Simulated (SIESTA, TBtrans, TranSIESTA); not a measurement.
# Green-function transport: Cr chain with an N atom bridging one bond, part 3 of 5

Aim: the current through Cr chain with an N atom bridging one bond as the bias grows, with the potential solved under bias. The current runs along the third cell vector; the first and last atoms are layers of the leads.

SIESTA 5.4.2, TranSIESTA 5.4.2 and TBtrans 5.4.2; LDA, numerical atomic orbitals (DZP), PseudoDojo norm-conserving files converted to PSML; Green functions with half-infinite leads (the session's first sound run).

So far, conductance (G₀): step 4 (transmission at zero bias) 1.69.

## Step 5: Self-consistent junction under bias, bias 0.3 V

This step: LDA, numerical atomic orbitals (DZP), PseudoDojo norm-conserving files converted to PSML; open system by non-equilibrium Green functions (TranSIESTA 5.4.2).

The lower lead's level is set to +0.15 eV and the upper one's to -0.15 eV. The run starts from the density of the voltage before, since a large jump in bias often fails to converge.

Contents of DEV.fdf:

```
SystemLabel DEV
NumberOfAtoms 13
NumberOfSpecies 2
%block ChemicalSpeciesLabel
  1 24 Cr
  2 7 N
%endblock ChemicalSpeciesLabel
LatticeConstant 1.0 Ang
%block LatticeVectors
  9.000000 0.000000 0.000000
  0.000000 9.000000 0.000000
  0.000000 0.000000 29.000000
%endblock LatticeVectors
AtomicCoordinatesFormat Ang
%block AtomicCoordinatesAndAtomicSpecies
  4.500000 4.500000 1.200000 1
  4.500000 4.500000 3.600000 1
  4.500000 4.500000 6.000000 1
  4.500000 4.500000 8.400000 1
  4.500000 4.500000 10.800000 1
  4.500000 4.500000 13.200000 1
  5.650218 4.500000 14.500000 2
  4.500000 4.500000 15.800000 1
  4.500000 4.500000 18.200000 1
  4.500000 4.500000 20.600000 1
  4.500000 4.500000 23.000000 1
  4.500000 4.500000 25.400000 1
  4.500000 4.500000 27.800000 1
%endblock AtomicCoordinatesAndAtomicSpecies
%block DM.InitSpin
  1 4.00
  2 4.00
  3 4.00
  4 4.00
  5 4.00
  6 4.00
  8 4.00
  9 4.00
  10 4.00
  11 4.00
  12 4.00
  13 4.00
%endblock DM.InitSpin
XC.Functional LDA
XC.Authors PW92
PAO.BasisSize DZP
PAO.EnergyShift 0.01 Ry
PAO.SplitNorm 0.15
Mesh.Cutoff 300 Ry
ElectronicTemperature 300 K
Spin polarized
MaxSCFIterations 120
SCF.MustConverge true
SCF.DM.Tolerance 0.002
SCF.H.Tolerance 0.03 eV
TS.SCF.DM.Tolerance 0.0001
TS.SCF.H.Tolerance 3.675e-04 Ry
SCF.Mixer.Method Pulay
SCF.Mixer.Weight 0.05
SCF.Mixer.History 4
WriteMullikenPop 1
%block kgrid.MonkhorstPack
  1 0 0 0.0
  0 1 0 0.0
  0 0 6 0.0
%endblock kgrid.MonkhorstPack
%block TS.Elecs
  Left
  Right
%endblock TS.Elecs
%block TS.Elec.Left
  HS ELEC.TSHS
  DM-init bulk
  chemical-potential Left
  semi-inf-direction -A3
  electrode-position 1
  bulk true
  Eta 0.0001 eV
  Out-of-core true
  tbt.Out-of-core false
%endblock TS.Elec.Left
%block TS.Elec.Right
  HS ELEC.TSHS
  DM-init bulk
  chemical-potential Right
  semi-inf-direction +A3
  electrode-position end -1
  bulk true
  Eta 0.0001 eV
  Out-of-core true
  tbt.Out-of-core false
%endblock TS.Elec.Right
%block TS.ChemPots
  Left
  Right
%endblock TS.ChemPots
%block TS.ChemPot.Left
  mu V/2
  contour.eq
    begin
      C-Left
      T-Left
    end
%endblock TS.ChemPot.Left
%block TS.Contour.C-Left
  part circle
  from -90.0 eV + V/2 to -10 kT + V/2
  points 40
  method g-legendre
%endblock TS.Contour.C-Left
%block TS.Contour.T-Left
  part tail
  from prev to inf
  points 10
  method g-fermi
%endblock TS.Contour.T-Left
%block TS.ChemPot.Right
  mu -V/2
  contour.eq
    begin
      C-Right
      T-Right
    end
%endblock TS.ChemPot.Right
%block TS.Contour.C-Right
  part circle
  from -90.0 eV - V/2 to -10 kT - V/2
  points 40
  method g-legendre
%endblock TS.Contour.C-Right
%block TS.Contour.T-Right
  part tail
  from prev to inf
  points 10
  method g-fermi
%endblock TS.Contour.T-Right
TS.Elecs.Neglect.Principal true
TS.Contours.Eq.Pole 2.5 eV
%block TS.Contours.nEq
  neq
%endblock TS.Contours.nEq
%block TS.Contour.nEq.neq
  part line
  from -|V|/2 - 5 kT to |V|/2 + 5 kT
  delta 0.02 eV
  method mid-rule
%endblock TS.Contour.nEq.neq
SaveElectrostaticPotential true
DM.UseSaveDM true
SolutionMethod transiesta
TS.Voltage 0.3 eV
TS.SCF.dQ.Converge false
TS.Contours.nEq.Eta 0.005 eV
```

The run is started by

```console
$ OMP_NUM_THREADS=1 mpirun -n 4 siesta DEV.fdf > main.scf0.3.out
```

Output:

```text
[set-up: chosen lines alone; mixer, timer, moment and ruler lines and repeats of a warning are left out throughout]
                           *  WELCOME TO SIESTA  *
reinit: Reading from file DEV.fdf
reinit: System Label: DEV
Semicore shell(s) with  8 electrons included in the valence for Cr
# WARNING: This information might be incomplete!
siesta: System type = chain
initatomlists: Number of atoms, orbitals, and projectors:     13   241   224
redata: Spin configuration                          = collinear
redata: Mesh Cutoff                                 =   300.0000 Ry
redata: Max. number of SCF Iter                     =      120
Total number of electrons:   173.000000
siesta: k-grid: Number of k-points = 4
ts: Voltage                                         =    0.3000 Volts
ts: Electronic temperature                          =  300.000000 K
ts: Solution method                                 =    BTD
ts:           >> Electrodes <<
ts: >> Left
ts:   Semi-infinite direction for electrode         = negative wrt. E3
ts:   Chemical shift                                =    0.150000 eV
ts:   Electronic temperature                        =  300.000000 K
ts:   Bulk H, S in electrode region                 =    T
ts: >> Right
ts:   Semi-infinite direction for electrode         = positive wrt. E3
ts:   Chemical shift                                =   -0.150000 eV
ts:   Electronic temperature                        =  300.000000 K
ts:   Bulk H, S in electrode region                 =    T
ts:            >> Residual contour <<
ts:    Number of poles                              =   16
ts:    Number of poles                              =   16
ts:          >> Equilibrium contour <<
ts:         >> non-Equilibrium contour <<
 Left principal cell is perfect!
 Right principal cell is perfect!
Attempting to read DM, EDM from TSDE file... Succeeded...
                     *  WELCOME TO TRANSIESTA  *
InitMesh: MESH = 96 x 96 x 320 = 2949120
InitMesh: Mesh cutoff (required, used) =   300.000   314.456 Ry
[...]
transiesta: Charge distribution, target =    173.00000
Total charge                  [Q]  :    115.29629     57.72333    173.01963
Device                        [D]  :     38.80964     21.52488
Left                          [E1] :    37.59390     17.70159
Left                 / device [C1] :     0.42987      0.26494
Right                         [E2] :    37.59390     17.70159
Right                / device [C2] :     0.42987      0.26494
Other                         [O]  :      0.43911      0.26539
Excess charge                [dQ]  :  1.96271E-02
ts-q:         D        E1        C1        E2        C2         dQ    Qup-Qdn
ts-q:    60.435    55.295     0.722    55.295     0.627  0.793E-01  0.577E+02
[...]
iscf     Eharris(eV)        E_KS(eV)     FreeEng(eV)     dDmax    Ef(eV) dHmax(eV)
ts-scf:    1   -36287.693791   -36288.167909   -36288.167909  0.050683 -3.409985  1.372012
ts-q:    60.295    55.295     0.709    55.295     0.653 -0.470E-01  0.576E+02
ts-scf:    2   -36287.300919   -36287.774914   -36287.774914  0.010948 -3.409985  0.680694
ts-q:    60.354    55.295     0.707    55.295     0.670  0.270E-01  0.576E+02
ts-scf:    3   -36288.997229   -36288.393389   -36288.393389  0.007091 -3.409985  0.523215
ts-q:    60.333    55.295     0.702    55.295     0.679  0.100E-01  0.576E+02
ts-scf:    4   -36288.373489   -36288.384636   -36288.384636  0.003464 -3.409985  0.251980
ts-q:    60.335    55.295     0.698    55.295     0.688  0.166E-01  0.576E+02
ts-scf:    5   -36288.577446   -36288.481238   -36288.481238  0.003413 -3.409985  0.170570
ts-q:    60.336    55.295     0.697    55.295     0.690  0.184E-01  0.576E+02
ts-scf:    6   -36288.501351   -36288.491432   -36288.491432  0.002102 -3.409985  0.068014
[... cut ...]
[...]
ts-q:    60.338    55.295     0.696    55.295     0.691  0.195E-01  0.576E+02
ts-scf:    9   -36288.406211   -36288.430944   -36288.430944  0.000477 -3.409985  0.026960
ts-q:    60.338    55.295     0.695    55.295     0.690  0.191E-01  0.576E+02
ts-scf:   10   -36288.355423   -36288.393172   -36288.393172  0.000543 -3.409985  0.013711
ts-q:    60.338    55.295     0.695    55.295     0.690  0.191E-01  0.576E+02
ts-scf:   11   -36288.363665   -36288.378407   -36288.378407  0.000441 -3.409985  0.008640
ts-q:    60.338    55.295     0.695    55.295     0.690  0.190E-01  0.576E+02
ts-scf:   12   -36288.386838   -36288.382618   -36288.382618  0.000163 -3.409985  0.007101
ts-q:    60.338    55.295     0.695    55.295     0.690  0.189E-01  0.576E+02
ts-scf:   13   -36288.416656   -36288.399637   -36288.399637  0.000380 -3.409985  0.005699
ts-q:    60.338    55.295     0.695    55.295     0.690  0.188E-01  0.576E+02
ts-scf:   14   -36288.396911   -36288.398271   -36288.398271  0.000240 -3.409985  0.004120
ts-q:    60.338    55.295     0.695    55.295     0.690  0.189E-01  0.576E+02
ts-scf:   15   -36288.408599   -36288.403439   -36288.403439  0.000166 -3.409985  0.004751
ts-q:    60.338    55.295     0.695    55.295     0.690  0.189E-01  0.576E+02
ts-scf:   16   -36288.397497   -36288.400468   -36288.400468  0.000217 -3.409985  0.002982
ts-q:    60.338    55.295     0.695    55.295     0.690  0.189E-01  0.576E+02
ts-scf:   17   -36288.395886   -36288.398178   -36288.398178  0.000163 -3.409985  0.002508
ts-q:    60.338    55.295     0.695    55.295     0.690  0.189E-01  0.576E+02
ts-scf:   18   -36288.393954   -36288.396067   -36288.396067  0.000273 -3.409985  0.001961
ts-q:    60.338    55.295     0.695    55.295     0.690  0.190E-01  0.576E+02
ts-scf:   19   -36288.398571   -36288.397320   -36288.397320  0.000304 -3.409985  0.001694
ts-q:    60.338    55.295     0.695    55.295     0.690  0.189E-01  0.576E+02
ts-scf:   20   -36288.394649   -36288.395984   -36288.395984  0.000062 -3.409985  0.001577
SCF Convergence by DM+H criterion
max |DM_out - DM_in|         :     0.0000623752
max |H_out - H_in|      (eV) :     0.0015768844
     Q(TS) - Q(dev)          :     0.0189471897
SCF cycle converged after 20 iterations
[...]
siesta: E_KS(eV) =           -29255.9111
[...]
Max    1.744370    constrained
[...]
Max    1.744370    constrained
[...]
transiesta: Charge distribution, target =    173.00000
Total charge                  [Q]  :    115.31285     57.70610    173.01895
Device                        [D]  :     38.83385     21.50462
Left                          [E1] :    37.59390     17.70159
Left                 / device [C1] :     0.43777      0.25732
Right                         [E2] :    37.59390     17.70159
Right                / device [C2] :     0.41431      0.27558
Other                         [O]  :      0.43911      0.26539
Excess charge                [dQ]  :  1.89472E-02
[...]
siesta: Final energy (eV):
siesta:  Band Struct. =   -5413.085331
siesta:       Kinetic =   13074.378761
siesta:       Hartree =   23159.369737
siesta:         Edftu =       0.000000
siesta:       Eso     =       0.000000
siesta:    Ext. field =       0.000000
siesta:         Exch. =   -4005.499515
siesta:         Corr. =    -353.756701
siesta:     Bulk bias =       0.000000
siesta:   Exch.-corr. =   -4359.256216
siesta:  Ion-electron =  -60323.608795
siesta:       Ion-ion =    -806.794636
siesta:       Ekinion =       0.000000
siesta: D3 dispersion =       0.000000
siesta:         Total =  -29255.911149
ts:         E-dN  =       1.299794
ts:     Band Stru =   -1851.435104
ts:       Kinetic =    4472.339892
ts:      Ion-elec =  -58754.054762
ts:         Total =  -36288.395984
siesta:         Fermi =      -3.409985
siesta: Atomic forces (eV/Ang):
siesta:      1    0.000009    0.000000   -0.106456
siesta:      2    0.000085    0.000000    0.012458
siesta:      3    0.010154    0.000000    0.106380
siesta:      4   -0.051544    0.000000    0.324097
siesta:      5    0.146898    0.000000   -0.203972
siesta:      6    0.501266    0.000000    1.744370
siesta:      7   -1.155084    0.000000   -0.115674
siesta:      8    0.468882    0.000000   -1.690835
siesta:      9    0.101666    0.000000   -0.952509
siesta:     10   -0.031692    0.000000    0.840045
siesta:     11    0.007916    0.000000    0.041427
siesta:     12    0.000082   -0.000000   -0.014250
siesta:     13    0.000008    0.000000   -0.074890
siesta: ----------------------------------------
siesta:    Tot   -0.001354    0.000000   -0.089809
[...]
WARNING: BASIS_ENTHALPY and BASIS_HARRIS_ENTHALPY files are deprecated. They will be removed in future releases.
[...]
Mulliken Atomic Populations:
Atom #   charge [q] valence [e]      Sz [e]  Species
     1     0.000000   14.000000    5.016506  Cr
     2    -0.000001   14.000001    5.016506  Cr
     3    -0.001154   14.001154    5.018175  Cr
     4     0.005864   13.994136    5.018206  Cr
     5     0.057931   13.942069    4.952816  Cr
     6     0.120831   13.879169    3.986827  Cr
     7    -0.387014    5.387014   -0.472260  N
     8     0.119739   13.880261    4.053436  Cr
     9     0.057548   13.942452    4.968007  Cr
    10     0.006467   13.993533    4.998335  Cr
    11     0.000842   13.999158    5.017188  Cr
    12    -0.000000   14.000000    5.016507  Cr
    13    -0.000000   14.000000    5.016506  Cr
-------------------------------------------
 Total    -0.018947               57.606755
[...]
dhscf: Vacuum level (max, mean) =    0.995161    0.191107 eV
[...]
Job completed
Job completed
```

The job ended after 24 s (4 MPI ranks of Arm Neoverse V1, shared host; peak memory 1.1 GiB).

This step gave:

| Property | Result |
| --- | --- |
| excess charge of the open region | 0.0189 e |

The potential energy less that at 0 V, bias 0.3 V oscillates, so the rows of the table below give means over windows of 2 Å about each position, cut where the curve ends. Its maxima inside the range that stand out by 2 % of the span (Å: eV): 8.3: 0.159, 12.1: 0.0373, 15.4: 0.0354, 17.9: -9.5e-4, 24.0: -0.139. Its minima: 5.3: 0.137, 10.8: 0.0249, 13.2: 7.5e-4, 16.9: -0.0403, 20.1: -0.163.

Electrostatic, mean over the points within 1.5 Å of the atoms' projections. The potential energy less that at 0 V, bias 0.3 V by z; means over each step:

| z (Å) | potential energy less that at 0 V, bias 0.3 V (eV) |
| --- | --- |
| 0 | 0.148 |
| 2 | 0.144 |
| 4 | 0.138 |
| 6 | 0.139 |
| 8 | 0.153 |
| 10 | 0.0842 |
| 12 | 0.0306 |
| 14 | 0.0180 |
| 16 | 0.00600 |
| 18 | -0.0282 |
| 20 | -0.150 |
| 22 | -0.149 |
| 24 | -0.140 |
| 26 | -0.142 |
| 28 | -0.148 |

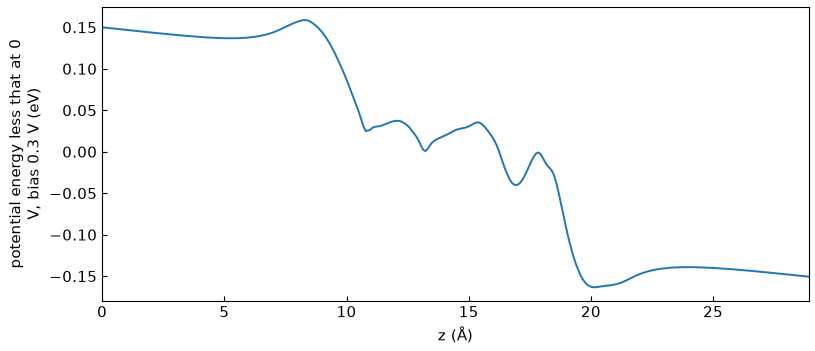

Potential energy less that at 0 V, bias 0.3 V, plotted against z.

Mulliken moment by atom:

| atom | Mulliken moment (μB) |
| --- | --- |
| Cr1 | 5.02 |
| Cr2 | 5.02 |
| Cr3 | 5.02 |
| Cr4 | 5.02 |
| Cr5 | 4.95 |
| Cr6 | 3.99 |
| N7 | -0.47 |
| Cr8 | 4.05 |
| Cr9 | 4.97 |
| Cr10 | 5.00 |
| Cr11 | 5.02 |
| Cr12 | 5.02 |
| Cr13 | 5.02 |

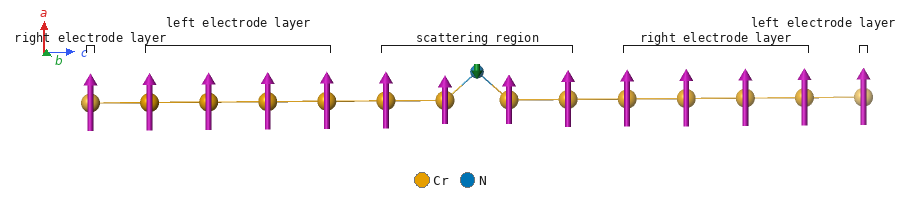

Mulliken moment as arrows, the longest 5.02 μB. Up and down stand for the sign. Arrows give size and sign along the axis of quantisation, drawn up and down the page. Each arrow also spans its atom, so small moments look longer than they are. The two directions have two colours. Some periodic images of atoms are drawn too.

The open region is not held to a fixed charge; it ends 0.019 electron over neutrality, which is small. Over a third of the bias falls in the electrode layers or within 2 Å of them; a longer scattering region was not tried.

## Step 6: Transmission and current under bias, bias 0.3 V

This step: LDA, numerical atomic orbitals (DZP), PseudoDojo norm-conserving files converted to PSML; open system by non-equilibrium Green functions (TBtrans 5.4.2).

The transmission is formed anew from the Hamiltonian under bias, and the current is its integral weighted by the difference of the leads' Fermi functions.

Contents of TBT.fdf:

```
TS.Voltage 0.3 eV
%block TBT.k
  1 0 0 0.0
  0 1 0 0.0
  0 0 1 0.0
%endblock TBT.k
%block TBT.Contour.line
  from -2.0125 eV to 2.0125 eV
  delta 0.025 eV
  method mid-rule
%endblock TBT.Contour.line
TBT.T.Bulk true
TBT.DOS.Gf true
TBT.T.Eig 3
TBT.Elecs.Eta 0.0001 eV
TBT.DOS.A true
TBT.Current.Orb true
%include DEV.fdf
```

The run is started by

```console
$ OMP_NUM_THREADS=1 mpirun -n 4 tbtrans TBT.fdf > main.tbt0.3.out
```

Output:

```text
[set-up: chosen lines alone; mixer, timer, moment and ruler lines and repeats of a warning are left out throughout]
                           *  WELCOME TO TBtrans  *
reinit: Reading from file TBT.fdf
reinit: System Label: DEV
tbt: Number of transport k-points = 1
tbt: Electronic temperature (reference)             =  300.0000 K
tbt: Voltage                                        =    0.3000 Volts
tbt:           >> Electrodes <<
tbt: >> Left
tbt:   Chemical shift                               =    0.150000 eV
tbt:   Electronic temperature                       =  300.000000 K
tbt:   Electrode self-energy imaginary Eta          =  0.1000E-03 eV
tbt: >> Right
tbt:   Chemical shift                               =   -0.150000 eV
tbt:   Electronic temperature                       =  300.000000 K
tbt:   Electrode self-energy imaginary Eta          =  0.1000E-03 eV
ts:              >> TBtrans contour <<
 Left principal cell is perfect!
 Right principal cell is perfect!
Region (5): [A]-device
  [ 5 -- 9 ]
  [ 1 -- 4 ]
  [ 5 -- 8 ]
  [ 10 -- 13 ]
  [ 6 -- 9 ]
Region (2): [TRI] device region
tbt: [memory] sum of electrode and sparse: 1.190 MB
tbt: Estimated file size of DEV.TBT_UP.nc: 4.492 MB
[...]
Currents (ensure entire Fermi function window):
Left -> Right, V [V] / I [A]: 0.300000     V / 0.247699E-04 A
Left -> Right, V [V] / P [W]: 0.300000     V / -.454828E-05 W
[...]
tbt: Estimated file size of DEV.TBT_DN.nc: 4.492 MB
[...]
Currents (ensure entire Fermi function window):
Left -> Right, V [V] / I [A]: 0.300000     V / 0.974913E-05 A
Left -> Right, V [V] / P [W]: 0.300000     V / -.136452E-05 W
```

It took 5.2 s on 4 MPI ranks; peak memory 0.18 GiB.

Numbers from this step:

| Item | Value |
| --- | --- |
| transmission of spin up | 2.614 |
| transmission of spin down | 0.8490 |
| current | 3.45e-5 A, both spins |

Each spin; bias 0.3 V; set to 0 where a lead has no channel. Transmission against energy, zero at the mean Fermi level:

| energy (eV) | up | down |
| --- | --- | --- |
| -2.0000 | 1.54 | 0 |
| -1.7500 | 1.72 | 4.1e-4 |
| -1.5000 | 1.94 | 9.8e-4 |
| -1.2500 | 3.09 | 0.0125 |
| -1.0000 | 4.77 | 0.0502 |
| -0.7500 | 3.16 | 0.140 |
| -0.5000 | 3.48 | 0.316 |
| -0.4000 | 3.61 | 0.414 |
| -0.2500 | 2.84 | 0.581 |
| 0.0000 | 2.61 | 0.849 |
| 0.2500 | 0.863 | 0.992 |
| 0.5000 | 0.791 | 0.946 |
| 0.7500 | 0.786 | 1.23 |
| 1.0000 | 0.880 | 2.28 |
| 1.2500 | 1.29 | 2.45 |
| 1.3500 | 1.33 | 2.47 |
| 1.5000 | 1.34 | 2.45 |
| 1.7500 | 1.32 | 2.32 |
| 2.0000 | 1.28 | 1.99 |

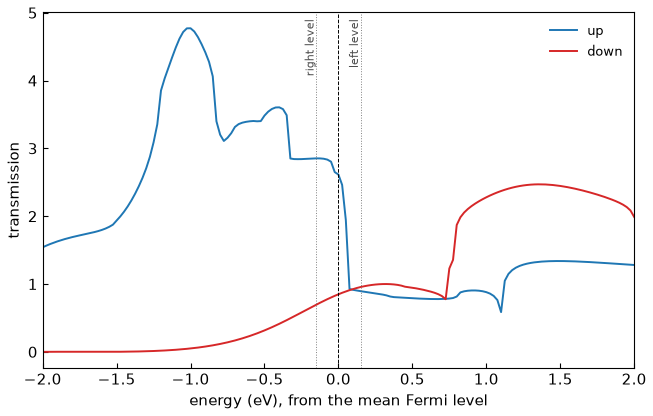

Transmission, plotted against energy.

The current is 34.5 μA for both spins, so I/V is 1.49 G0. TBtrans prints each spin apart.

## Step 7: Self-consistent junction under bias, bias 0.6 V

This step: LDA, numerical atomic orbitals (DZP), PseudoDojo norm-conserving files converted to PSML; open system by non-equilibrium Green functions (TranSIESTA 5.4.2).

The bias moves on to 0.6 V from the last converged density.

DEV.fdf, as its differences from that of step 5:

```diff
@@ -150,3 +150,3 @@
 SolutionMethod transiesta
-TS.Voltage 0.3 eV
+TS.Voltage 0.6 eV
 TS.SCF.dQ.Converge false
```

The run is started by

```console
$ OMP_NUM_THREADS=1 mpirun -n 4 siesta DEV.fdf > main.scf0.6.out
```

Output:

```text
[...]
initatomlists: Number of atoms, orbitals, and projectors:     13   241   224
siesta: k-grid: Number of k-points = 4
ts: Voltage                                         =    0.6000 Volts
Attempting to read DM, EDM from TSDE file... Succeeded...
InitMesh: MESH = 96 x 96 x 320 = 2949120
[...]
iscf     Eharris(eV)        E_KS(eV)     FreeEng(eV)     dDmax    Ef(eV) dHmax(eV)
[...]
ts-scf:   16   -36288.186405   -36288.186971   -36288.186971  0.000188 -3.409985  0.002406
ts-q:    60.359    55.295     0.687    55.295     0.678  0.199E-01  0.578E+02
[...]
ts-q:    60.359    55.295     0.687    55.295     0.678  0.200E-01  0.578E+02
ts-scf:   19   -36288.181707   -36288.181531   -36288.181531  0.000039 -3.409985  0.001754
[...]
SCF Convergence by DM+H criterion
max |DM_out - DM_in|         :     0.0000386002
max |H_out - H_in|      (eV) :     0.0017535673
     Q(TS) - Q(dev)          :     0.0199853338
SCF cycle converged after 19 iterations
Total charge                  [Q]  :    115.40123     57.61875    173.01999
Excess charge                [dQ]  :  1.99853E-02
siesta:         Total =  -29255.696695
siesta:         Fermi =      -3.409985
dhscf: Vacuum level (max, mean) =    1.066630    0.207179 eV
Job completed
```

The job ended after 24 s (4 MPI ranks; peak memory 1.1 GiB).

Electrostatic, mean over the points within 1.5 Å of the atoms' projections. Potential energy less that at 0 V, bias 0.6 V against z:

| z (Å) | potential energy less that at 0 V, bias 0.6 V (eV) |
| --- | --- |
| 0 | 0.300 |
| 2 | 0.288 |
| 4 | 0.277 |
| 6 | 0.273 |
| 8 | 0.293 |
| 10 | 0.220 |
| 12 | 0.129 |
| 14 | 0.119 |
| 16 | 0.0694 |
| 18 | -0.00773 |
| 20 | -0.332 |
| 22 | -0.296 |
| 24 | -0.278 |
| 26 | -0.284 |
| 28 | -0.296 |

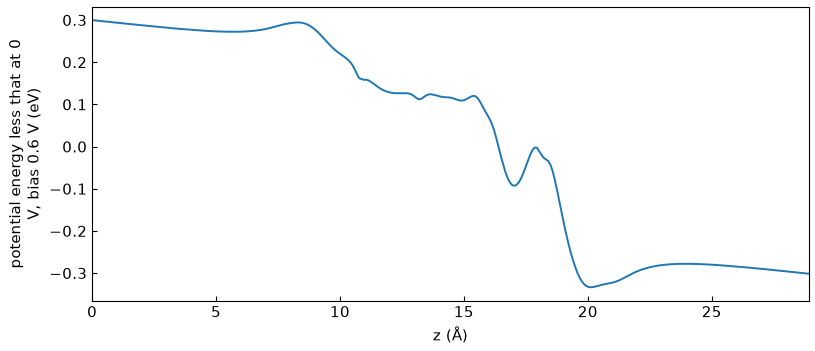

Potential energy less that at 0 V, bias 0.6 V, plotted against z.

The open region is not held to a fixed charge; it ends 0.02 electron over neutrality, which is small. Over a third of the bias falls in the electrode layers or within 2 Å of them; a longer scattering region was not tried.

(Continued in part 4 of 5.)

[Logs are printed without paths, hosts, clocks, repeated set-up lines and the standing remarks that a program may print on its own settings, such as how far it seeks lower states.]

[Hosts, paths, dates, database ids (printed as entryN), source tags and the programs' standing remarks are cut or masked in the printed files.]

[The hand estimate by Mott's formula is printed only where it lies within 25 % of the full integral.]
